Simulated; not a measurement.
# What PN (built on the sites of a database entry of SbAs) distorts into, part 3 of 3

Aim: this structure of PN (built on the sites of a database entry of SbAs) is to be tested for unstable modes, and one is followed downhill.

DFT PBEsol, scalar-relativistic, plane waves, PAW.

So far. Step 4 (The mode frozen in, largest atomic shift 0.32 Å): The run ends at a pressure of 12.41 GPa, with forces up to 0.87 eV/Å. Step 5 (Energy along the mode, all amplitudes (two of the runs …): The lowest of the steps tried is at 0.32 Å, 241 meV/atom below the parent; the bottom of the well need not coincide with a step.

The structure was built from a prototype and need not be the compound's stable phase.

### Step 6. Relaxing from the distorted cell (continued)

The steps of the relaxation (22 of 25):

```
step  energy less that of the first step (eV)  largest force component (eV/Å)  pressure (GPa)  volume (Å³)
   1                                   0.0000                          0.6075           12.41        39.97
   2                                  -0.3536                          0.7637            2.56        42.09
   3                                  -0.7394                          0.8068           -4.36        43.45
   4                                  -1.1416                          0.6830           -7.35        43.97
   6                                  -1.8262                          0.3721           -2.12        42.12
   7                                  -1.9257                          0.3479           -2.32        41.84
   8                                  -1.9720                          0.2342            1.28        40.99
   9                                  -1.9703                          0.2235           -0.72        40.65
  10                                  -1.9874                          0.0542           -0.19        41.07
  11                                  -1.9879                          0.0149           -0.02        41.06
  12                                  -1.9880                          0.0029            0.00        41.05
 14*                                  -2.0950                          0.0100            2.72        41.05
  15                                  -2.1227                          0.0258            0.75        42.43
  16                                  -2.1239                          0.0109           -0.02        43.11
  17                                  -2.1241                          0.0116           -0.04        43.09
  18                                  -2.1242                          0.0041            0.01        43.08
  19                                  -2.1241                          0.0007            0.00        43.09
 20*                                  -2.1349                          0.0016            0.13        43.09
  22                                  -2.1347                          0.0003            0.00        43.31
 23*                                  -2.1354                          0.0002            0.01        43.31
  24                                  -2.1353                          0.0011            0.00        43.33
 25*                                  -2.1354                          0.0011            0.00        43.33
```

Relaxation steps marked * repeat the geometry before them on a plane-wave basis chosen anew for their cell, so energy and pressure can jump there. Other such steps can lie between the rows shown. Relaxation step 9 was tried and not accepted.

Forces are held to the 2 operations that the run works with; a distortion that breaks them can't arise in this run.

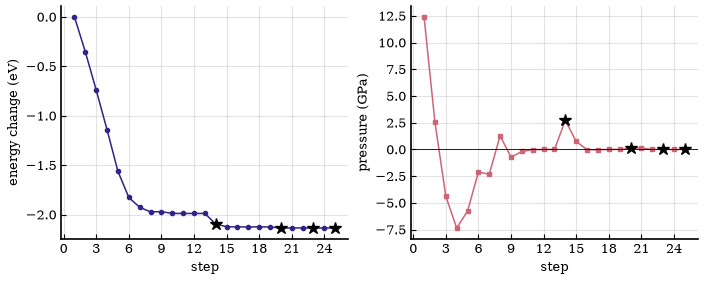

Energy and pressure along the relaxation. Stars mark steps on a basis chosen anew.

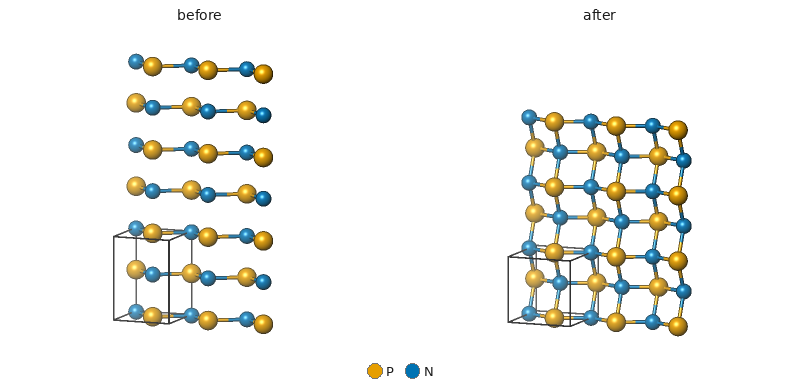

The structure before and after the relaxation, drawn at the same scale.

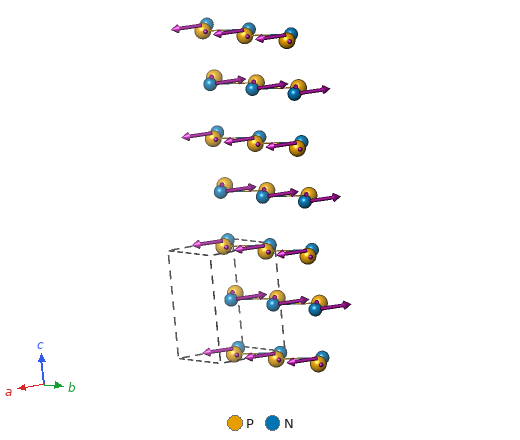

Displacements in the relaxation, exaggerated, measured against the changing cell; the longest in the cell stands for 0.59 Å. 1×3×3 cells are drawn. Some periodic images of atoms are drawn too.

```
     cell as run  before  after   change
           a (Å)   3.046  3.772  +23.8 %
           b (Å)   3.046  3.399  +11.6 %
           c (Å)   4.308  3.379  -21.6 %
volume (Å³/atom)    9.99  10.83   +8.4 %
```

The atoms that moved most (Å, as changes of fractional coordinates times the final cell):

```
atom      dx      dy      dz  length
  N3   0.355   0.054   0.473   0.594
  N4  -0.355  -0.054  -0.473   0.594
  P2  -0.025   0.063   0.014   0.070
  P1   0.025  -0.063  -0.014   0.070
```

The relaxed structure:

```
P N
1.0
    -1.88590   -1.08884   -3.07968
     1.69957   -2.94377    0.00000
    -2.38947   -1.37957    1.95099
P N
2 2
Direct
  0.45395 0.50000 0.00000
  0.04605 0.00000 0.50000
  0.24860 0.50000 0.50000
  0.25140 0.00000 0.00000
```

This step gave:

- pressure: 0.001856 GPa
- volume per atom: 10.83 Å³

The distorted start has space group P-1; the relaxation ends in Pmmn.

### Step 7. The new phase in its own primitive cell

The relaxed structure is symmetrised, reduced to its primitive cell and relaxed tightly, as its phonons need.

input.yaml

```yaml
crystal:
  lattice:
    - [3.3792204228, 0.0, 0.0]
    - [0.0, 3.3991675694, 0.0]
    - [0.0, 0.0, 3.7718182848]
  atoms:
    - { symbol: P, position: [0.5, 0.5, 0.2960515678] }
    - { symbol: P, position: [0.0, 0.0, 0.7039484322] }
    - { symbol: "N", position: [0.0, 0.5, 0.501398098] }
    - { symbol: "N", position: [0.5, 0.0, 0.498601902] }
kpoints:
  mp_grid: { grid: [12, 12, 12] }
hamiltonian:
  xc: pbesol
scf:
  occupations: { method: gaussian, width: 0.02 }
output:
  forces: true
  stress: true
  eigenvalues: true
relax:
  adjacent_minimum: "off"
  f_tol: 0.001
  max_steps: 60
  cell: { stress_tol: 0.01 }
```

The run is started by

```bash
$ dft run input.yaml --threads 4 --pin off --max-ram 7168MiB --backend cpu --events-out ev --progress --plain --runs-dir out
```

Numbers of over 12 decimals in the logs are rounded to 6 here.

Output:

```text
[...]
Crystal: 4 atoms, lattice volume = 43.325 Å³
Basis set: ecut = 420 eV, 825 PW (Γ), exchange–correlation on 48×48×54 points (8 copies of the dense FFT grid, shifted against one another)
Bands: 14, of which v1, the nominal top of the filled ones, is band 10 counted from 1 (9 counted from 0)
Symmetry: 8 space group operations
[...]
k-points: 343 of 1728
[...]
--- Relaxed structure (6 steps of the walk, 6 accepted, 2 SCFs on fresh bases) ---
[...]
cell:  # Å, volume = 43.3774 Å³
    - [3.387895, 0, 0]
    - [0, 3.388805, 0]
    - [0, 0, 3.778221]
  atoms:
    - { symbol: P, position: [0.500000, 0.500000, 0.296177] }
    - { symbol: P, position: [0, 0, 0.703823] }
    - { symbol: N, position: [0, 0.500000, 0.500064] }
    - { symbol: N, position: [0.500000, 0, 0.499936] }
[key lines of the parts left out:]
SCF converged after 8 iterations
Free energy (F): -2236.401282 eV
Fermi energy:    10.102444 eV
P = ⅓ Tr σ = 0.0010 GPa (0.010 kbar)
```

Run time: 29 s. Hardware: 4 threads of Arm Neoverse V1, shared host; peak memory 0.5 GiB.

Step by step:

```
step  energy less that of the first step (eV)  largest force component (eV/Å)  pressure (GPa)  volume (Å³)
   1                                   0.0000                          0.0066           -0.01        43.33
   2                                   0.0002                          0.0083           -0.03        43.42
   3                                   0.0001                          0.0003            0.01        43.38
   4                                   0.0000                          0.0054            0.01        43.36
   5                                   0.0000                          0.0004            0.00        43.37
  6*                                  -0.0001                          0.0003            0.01        43.37
   7                                  -0.0001                          0.0001            0.00        43.38
  8*                                  -0.0001                          0.0001            0.00        43.38
```

Relaxation steps marked * repeat the geometry before them on a plane-wave basis chosen anew for their cell, so energy and pressure can jump there.

Forces are held to the 8 operations that the run works with; a distortion that breaks them can't arise in this run.

```
     cell as run  before  after  change
           a (Å)   3.379  3.388  +0.3 %
           b (Å)   3.399  3.389  -0.3 %
           c (Å)   3.772  3.778  +0.2 %
volume (Å³/atom)   10.83  10.84  +0.1 %
```

The relaxed structure:

```xyz
4
Lattice="3.3879 0.0000 0.0000 0.0000 3.3888 0.0000 0.0000 0.0000 3.7782" Properties=species:S:1:pos:R:3 pbc="T T T"
P     1.6939    1.6944    1.1190
P     0.0000    0.0000    2.6592
N     0.0000    1.6944    1.8894
N     1.6939    0.0000    1.8889
```

This step gave:

```yaml
pressure: 0.001015 GPa
volume_per_atom: 10.84 Å³
```

The largest force component left is 0.069 meV/Å and the pressure is 0.001 GPa, within the tolerances set. The cell now holds 10.84 Å³/atom.

### Step 8. Modes of the new phase

A relaxed structure may still be a saddle point, so its zone-centre modes are computed. No field response is asked, since the mesh shows no gap.

input.yaml, the sections that differ from step 7:

```yaml
crystal:
  lattice:
    - [3.3878945927, 0.0, 0.0]
    - [0.0, 3.3888053291, 0.0]
    - [0.0, 0.0, 3.7782210968]
  atoms:
    - { symbol: P, position: [0.5, 0.5, 0.296177102] }
    - { symbol: P, position: [0.0, 0.0, 0.703822898] }
    - { symbol: "N", position: [0.0, 0.5, 0.5000644204] }
    - { symbol: "N", position: [0.5, 0.0, 0.4999355796] }
output:
  eigenvalues: true
phonons:
  method: dfpt
# kpoints, hamiltonian, scf: as in step 7
# relax: removed
```

Output:

```text
zone centre: on kpoints.mp_grid the ground state, and the responses unless they are solved on pairs of k-points, stand on 343 of the mesh's 1728 k-points, reduced under 4 symmetry operations, with k and −k counted as one. Each operation leaves every solved displacement unchanged or reverses it
[...]
Crystal: 4 atoms, lattice volume = 43.377 Å³
Basis set: ecut = 420 eV, 825 PW (Γ), exchange–correlation on 48×48×54 points (8 copies of the dense FFT grid, shifted against one another)
Bands: 14, of which v1, the nominal top of the filled ones, is band 10 counted from 1 (9 counted from 0)
Symmetry: 8 space group operations
k-points: 343 of 1728 (irreducible under 4 space group operations, time reversal used)
[...]
SCF iter   1: F=—  HF=-2236.420901 eV  |F-HF|=—  |Δ(HF+E_count)|=         —  Δρ=1.32e-2  dr2=5.99e-2  ethr=1.77e-3  ⟨swp⟩=6.4  Hψ=32193  notcnv=0
[...]
SCF iter   8: F=-2236.401282 eV  HF=-2236.401282 eV  |F-HF|=4.55e-13  |Δ(HF+E_count)|=  9.09e-12  Δρ=1.73e-8  dr2=6.63e-14  ethr=1.00e-12  ⟨swp⟩=5.9  Hψ=22316  notcnv=0
SCF 1 converged in 8 iterations: F = -2236.401282 eV  dr2 = 6.63e-14
[...]
DFPT response loops at Γ: preconditioner auto → Kerker (q_TF=auto, 2.398 Å⁻¹) (partly filled bands, converged f_vac=0.000); β = 1.00, the filter's whole step (`scf.mixing.beta` (0.50) is not read by the response loops under this deck's `scf.mixing.preconditioner`; to damp them name `kerker` or `kerker_dos`, under which they read `scf.mixing.beta`, and type it under 1.00, their step now; both keys bind the ground state too); Broyden in place of MSR1
SCF converged after 8 iterations
Free energy (F): -2236.401282 eV
[...]
Internal energy: -2236.401282 eV  (E = F + TS)
E sigma→0 (E₀):  -2236.401282 eV
Entropy (-TS):   -0.000000 eV (-0.000 meV/atom)
Fermi energy:    10.102444 eV
[...]
--- Band table (eV; the first three rows and the last of 343) ---
  k-point 0: bands = [... 6 lower, 6.6948, 6.6965, 7.4321, 7.5190, 13.0929, 13.7275, 15.4985, 15.4988]
  k-point 1: bands = [... 6 lower, 6.6892, 6.6908, 7.3914, 7.5969, 12.8053, 13.8484, 14.8527, 14.8540]
  k-point 2: bands = [... 6 lower, 6.6729, 6.6743, 7.2823, 7.8200, 12.2192, 14.0017, 14.0972, 14.0987]
  k-point 342: bands = [... 6 lower, 5.7621, 5.7621, 8.9922, 8.9922, 16.1859, 16.1859, 17.2068, 17.2068]
--- Phonons (Γ-DFPT): 6 representative perturbations + reference, on 343 of 1728 k-points (Σ response iterations 18) ---
  k mesh reduced under 4 symmetry operations, with k and −k counted as one. Each operation leaves every solved displacement unchanged or reverses it
  ASR residual: 3.318e-6 → 0.000e0 eV/Å²; symmetrization residual: 2.468e-6 eV/Å²
  ASR residual per site (eV/Å²): 2.03e-6 2.03e-6 3.32e-6 3.32e-6
  Γ frequencies (cm⁻¹): 0.00 0.00 0.00 331.38 331.61 350.31 351.08 425.87 552.21 613.94 737.44 737.52
  non-analytic LO–TO correction: not included (Born effective charges unavailable; polar crystals: no LO–TO splitting at Γ)
```

Elapsed: 30 s, on 4 threads; peak memory 0.93 GiB; 1.9 min of CPU time.

This step gave:

- sum-rule residual before enforcement: 3.32e-6 eV/Å²
- point group: mmm
- highest optical mode at the zone centre (no LO-TO term): 737.5 cm⁻¹
- lowest optical zone-centre mode: 331.4 cm⁻¹

Without the LO-TO term. Patterns of degenerate modes are one choice out of their space. The modes at Γ (shares of kinetic energy by element, %):

```
mode  frequency (cm⁻¹)      symmetry  P %  N %
   1               0.0      acoustic   69   31
   2               0.0      acoustic   69   31
   3               0.0      acoustic   69   31
   4             331.4  not assigned  100    0
   5             331.6  not assigned  100    0
   6             350.3  not assigned   31   69
   7             351.1  not assigned   31   69
   8             425.9            Ag  100    0
   9             552.2            Ag    0  100
  10             613.9           B1u   31   69
  11             737.4  not assigned    0  100
  12             737.5  not assigned    0  100
```

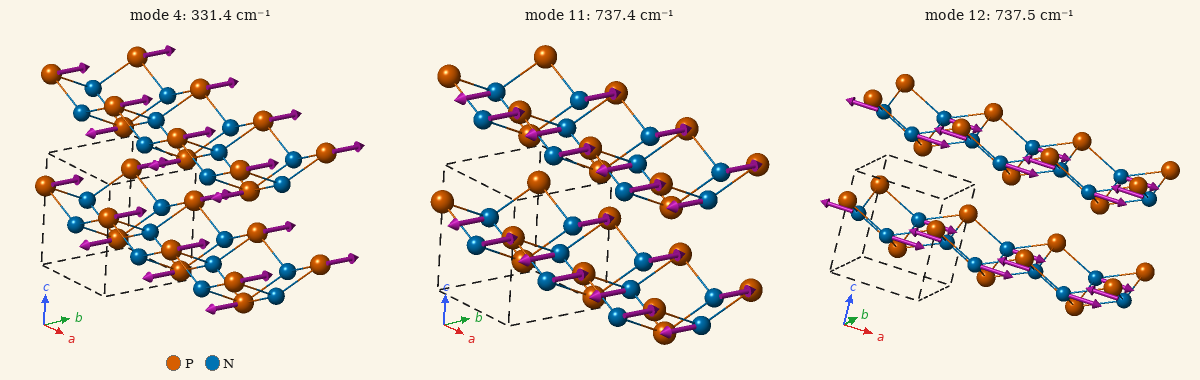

Displacement patterns of modes 4, 11 and 12 at Γ; arrows are exaggerated. 3×1×2 cells are drawn. Some periodic images of atoms are drawn too.

Before it was imposed, the acoustic sum rule was missed by 3.3e-6 eV/Å². Small misses are needed for a sound result but don't prove that mesh and cutoff are converged. The lowest optical mode is real, 331 cm⁻¹.

### Step 9. The phases reached

The phases reached along the modes that were followed are set side by side.

Energies are those of the first relaxation, on the mesh of the frozen mode; space group, volume and gap are those of the last relaxation. Phases, by row:

```
                mode frozen in  space group  energy from parent (meV/atom)  volume (Å³/atom)  gap on mesh (eV)  lowest zone-centre optical mode (cm⁻¹)  largest shift (Å)
                        parent        Fm-3m                              0             9.992             0.189                                       –                  –
      q = (0, 0, 0), 545i cm⁻¹           Cm                           -741             15.26             1.458                                   631.3              0.769
      q = (0, 0, 0), 545i cm⁻¹          R3m                           -741             15.26             1.445                                   631.3              0.769
      q = (0, 0, 0), 545i cm⁻¹         Imm2                         -610.6             15.41             0.319                                   206.5              0.601
q = (0, -0.5, -0.5), 469i cm⁻¹       P4/nmm                         -774.9             10.84                 0                                   331.4              0.948
q = (0, -0.5, -0.5), 469i cm⁻¹       P4/nmm                         -774.9             10.84                 0                                   331.4              0.948
q = (0, -0.5, -0.5), 469i cm⁻¹       P4/nmm                         -774.9             10.84                 0                                   331.4              0.948
```

### Step 10. Summary of results

| Property | Result |
| --- | --- |
| unstable mode of the parent | q = (0, -0.5, -0.5), 469i cm⁻¹ |
| depth at the lowest point sampled | 241 meV/atom |
| largest atomic shift at that point | 0.32 Å |
| space group reached (within 0.01 Å) | P4/nmm |
| energy gained over the parent (first relaxation, on the mesh of the frozen mode) | 775 meV/atom |
| volume per atom, phase reached | 10.8 Å³ |
| lowest optical zone-centre mode, phase reached | 331 cm⁻¹ |
| highest optical mode at the zone centre (no LO-TO term), phase reached | 738 cm⁻¹ |

**Reading.** Along this mode the structure falls into P4/nmm, 775 meV/atom below the parent. At the parent's cell the well is 241.0 meV/atom deep on the steps tried, with its lowest point at a shift of 0.32 Å. Relaxing atoms and cell changes the gain by +533.85 meV/atom against the lowest step (energies at zero smearing). Most of the total comes from this relaxation. The new phase has no imaginary mode at the zone centre of its cell; other wavevectors were not checked. Of the 6 patterns followed to their end from this parent, this one reaches the lowest energy. Each path keeps the symmetry of its pattern, so a lower phase may lie along a pattern not tried. The relaxed cell left the space group of the starting entry, even within 0.1 Å, so it may not be the phase that the entry, or a measurement on it, describes. With no gap, or one that is small against the smearing, the frequencies hang on the k mesh and the smearing, most of all near Kohn anomalies. Where the field response was not run the interpolation lacks the dipole term, so the LO-TO splitting is missing from branches, density of states and sums. A semilocal functional can close a gap that the real compound would have, so the metallic treatment may be an artefact of the level. The starting cell was built on a prototype and not taken from a measurement, so the phase need not exist.

[Logs are printed without paths, hosts, clocks, repeated set-up lines and the standing remarks that a program may print on its own settings, such as how far it seeks lower states.]

[Hosts, paths, dates, database ids (printed as entryN), source tags and the programs' standing remarks are cut or masked in the printed files.]
